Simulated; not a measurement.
# How bonds meet in amorphous 62TiO₂–38BaO (mol %)

Amorphous 62TiO₂–38BaO (mol %) at 4.57 g/cm³. 110 atoms were held at 4000 K as a melt, then quenched to 300 K at 20 K/ps, with the pair potential of Pedone and co-workers (2006). After that the atoms were relaxed with PBE in the fixed cell.

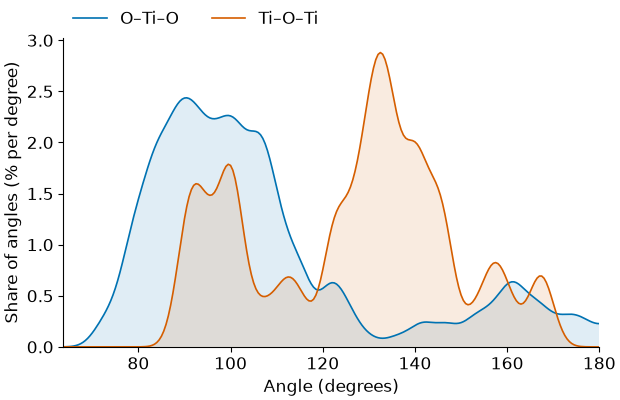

The O–Ti–O angles average 106.7° with a standard deviation of 25.6°; 18 of the 26 Ti atoms have five neighbours, 5 four and 3 six, counted to 2.6 Å. The Ti–O–Ti angles average 126.4° with a standard deviation of 21.6°. The curves are smoothed by 2.5°.

Values given without a source come from calculations.

Run time: 8.2 min on 4 threads of Intel Xeon Platinum 8488C (Sapphire Rapids), shared host (relaxation of atoms, PBE, Ba8Ti13O34, 110 atoms, k-mesh 1×1×1, cutoff 420 eV).
